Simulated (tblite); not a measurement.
## Geometry relaxation of CHF₃

CHF₃ (Methane, trifluoro-), SMILES FC(F)F, computed with GFN2-xTB geometry optimisation, gas phase (tblite 0.8.0).

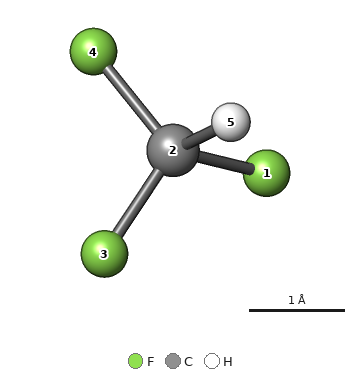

**Figure 1.** The input geometry (ball-and-stick view, seen at a tilt; atoms are numbered from 1 in the order of the input). Bond lengths as drawn: C–F 1.34 to 1.41 Å and C–H 1.18 Å.

**Input**
```
{"job": {"xc": "GFN2-xTB", "basis": "xTB", "kind": "relax"}, "charge": 0, "multiplicity": 1}
F      1.198300    -0.476200    -0.539900
C     -0.014700    -0.001700     0.011100
F     -1.077000    -0.703800    -0.398600
F     -0.173800     1.351800    -0.313900
H      0.101700    -0.158700     1.172500
```

The first line tells a small driver script what to run in tblite; the rest is the geometry in Å.

Run on 1 CPU thread, shared host.

Command:
```bash
OMP_NUM_THREADS=1 python <driver script> task.json out
```

**What the program printed**
```
step      E/eV     max force
  0    -458.04447    2.698
  1    -458.29321    1.590
  2    -458.38658    0.724
  3    -458.40046    0.286
  4    -458.40361    0.223
  5    -458.40910    0.071
  6    -458.40932    0.059
  7    -458.40969    0.026
  8    -458.40971    0.012
  9    -458.40972    0.001
```

**Trajectory as extended XYZ (Å, eV, eV/Å), 10 frames, from step=0 to step=9**
```
5
Properties=species:S:1:pos:R:3:forces:R:3 step=0 energy=-458.04447
F     1.1983   -0.4762   -0.5399   -2.4760   0.9310   0.5300
C    -0.0147   -0.0017    0.0111    1.1530   0.3910   0.8500
F    -1.0770   -0.7038   -0.3986    1.1950   0.7180  -0.1200
F    -0.1738    1.3518   -0.3139    0.3520  -2.6080   0.4430
H     0.1017   -0.1587    1.1725   -0.2230   0.5680  -1.7030
5
Properties=species:S:1:pos:R:3:forces:R:3 step=1 energy=-458.29321
F     1.1630   -0.4629   -0.5323   -1.4720   0.5660   0.2040
C     0.0017    0.0039    0.0232    0.5010   0.0660   0.5170
F    -1.0599   -0.6935   -0.4003    0.8170   0.4240  -0.1240
F    -0.1688    1.3146   -0.3075    0.2820  -1.5030   0.2900
H     0.0985   -0.1506    1.1482   -0.1290   0.4480  -0.8860
5
Properties=species:S:1:pos:R:3:forces:R:3 step=2 energy=-458.38658
F     1.1124   -0.4435   -0.5252    0.4820  -0.2370  -0.4850
C     0.0190    0.0063    0.0409   -0.4990  -0.3070   0.1260
F    -1.0320   -0.6790   -0.4045   -0.0130  -0.1710  -0.1860
F    -0.1591    1.2629   -0.2976    0.0360   0.5400  -0.0380
H     0.0941   -0.1353    1.1177   -0.0050   0.1750   0.5820
5
Properties=species:S:1:pos:R:3:forces:R:3 step=3 energy=-458.40046
F     1.1238   -0.4484   -0.5313   -0.1430   0.0130  -0.1730
C     0.0117    0.0028    0.0401   -0.0250  -0.0820   0.0430
F    -1.0356   -0.6826   -0.4059    0.1050  -0.0680  -0.1550
F    -0.1600    1.2750   -0.2993    0.0930  -0.0680   0.0880
H     0.0946   -0.1354    1.1276   -0.0300   0.2050   0.1970
5
Properties=species:S:1:pos:R:3:forces:R:3 step=4 energy=-458.40361
F     1.1216   -0.4483   -0.5345   -0.1270   0.0020  -0.1310
C     0.0108    0.0011    0.0413    0.0200  -0.0440   0.0350
F    -1.0336   -0.6836   -0.4086    0.0660  -0.0770  -0.1290
F    -0.1584    1.2740   -0.2978    0.0720  -0.0540   0.0870
H     0.0940   -0.1318    1.1309   -0.0300   0.1730   0.1370
5
Properties=species:S:1:pos:R:3:forces:R:3 step=5 energy=-458.40910
F     1.1124   -0.4483   -0.5465   -0.0080  -0.0440   0.0020
C     0.0099   -0.0039    0.0461    0.0400   0.0260  -0.0330
F    -1.0269   -0.6890   -0.4192   -0.0010  -0.0480   0.0070
F    -0.1524    1.2700   -0.2914   -0.0060   0.0260   0.0660
H     0.0916   -0.1174    1.1423   -0.0250   0.0400  -0.0420
5
Properties=species:S:1:pos:R:3:forces:R:3 step=6 energy=-458.40932
F     1.1119   -0.4490   -0.5471    0.0020  -0.0390   0.0020
C     0.0103   -0.0038    0.0458    0.0160   0.0120  -0.0240
F    -1.0266   -0.6899   -0.4196    0.0090  -0.0300   0.0150
F    -0.1523    1.2703   -0.2902   -0.0070   0.0270   0.0520
H     0.0911   -0.1162    1.1423   -0.0200   0.0300  -0.0440
5
Properties=species:S:1:pos:R:3:forces:R:3 step=7 energy=-458.40969
F     1.1112   -0.4515   -0.5481    0.0100  -0.0100  -0.0010
C     0.0113   -0.0034    0.0446   -0.0220  -0.0130  -0.0010
F    -1.0255   -0.6924   -0.4196    0.0190   0.0090   0.0140
F    -0.1521    1.2718   -0.2863   -0.0040   0.0110   0.0070
H     0.0896   -0.1131    1.1407   -0.0040   0.0030  -0.0190
5
Properties=species:S:1:pos:R:3:forces:R:3 step=8 energy=-458.40971
F     1.1114   -0.4520   -0.5481    0.0040  -0.0020   0.0000
C     0.0112   -0.0034    0.0443   -0.0100  -0.0060   0.0010
F    -1.0252   -0.6926   -0.4193    0.0080   0.0060   0.0050
F    -0.1523    1.2721   -0.2857   -0.0010   0.0030   0.0000
H     0.0894   -0.1128    1.1401    0.0000   0.0000  -0.0050
5
Properties=species:S:1:pos:R:3:forces:R:3 step=9 energy=-458.40972
F     1.1115   -0.4521   -0.5480    0.0000   0.0000   0.0000
C     0.0110   -0.0035    0.0442    0.0000  -0.0010   0.0000
F    -1.0251   -0.6925   -0.4192    0.0000   0.0010   0.0000
F    -0.1523    1.2722   -0.2856   -0.0010   0.0000   0.0000
H     0.0893   -0.1128    1.1398    0.0000   0.0000   0.0000
```

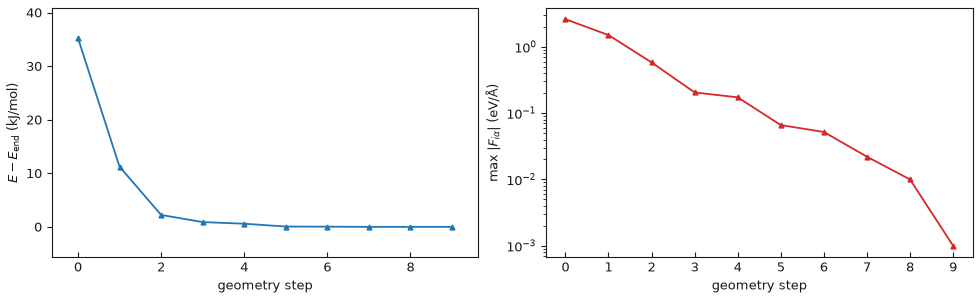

**Figure 2.** Progress of the relaxation, step by step (steps are counted from 0).

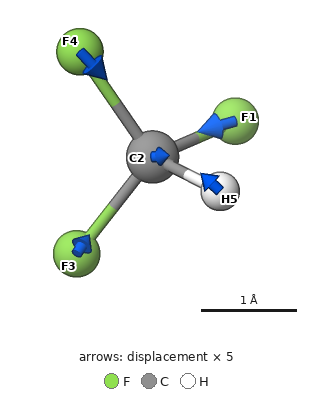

**Figure 3.** The starting structure with the displacements as blue arrows, magnified 5 times (ball-and-stick view, seen at a tilt). The two geometries are laid on each other by the best rigid fit. The largest move after the best rigid fit is that of F1, 0.090 Å. By element the largest moves are F 0.090 Å, H 0.058 Å, C 0.042 Å. Among the contacts that change: F1–C2 1.414 → 1.328 Å, C2–H5 1.178 → 1.104 Å, C2–F4 1.401 → 1.328 Å, C2–F3 1.338 → 1.328 Å. Among the angles that change: F1–C2–H5 104.8° → 110.5°, F1–C2–F3 112.7° → 108.4°, F3–C2–H5 108.1° → 110.5°. After 9 geometry steps the energy has fallen by 35.2 kJ/mol. Largest force component: 2.6 eV/Å at the start, 0.001 eV/Å at the end. (Atoms are counted from 1 in the order of the input.)

**Summary**

| quantity | value |
| --- | --- |
| outcome | converged |
| total energy | −458.4097 eV |
| peak memory | 0.18 GiB |

Timing: the GFN2-xTB geometry optimisation behind this (5 atoms in its input) took 0.07 s on one thread of AMD EPYC 7B13. The machine was shared with other jobs, which can slow a run.
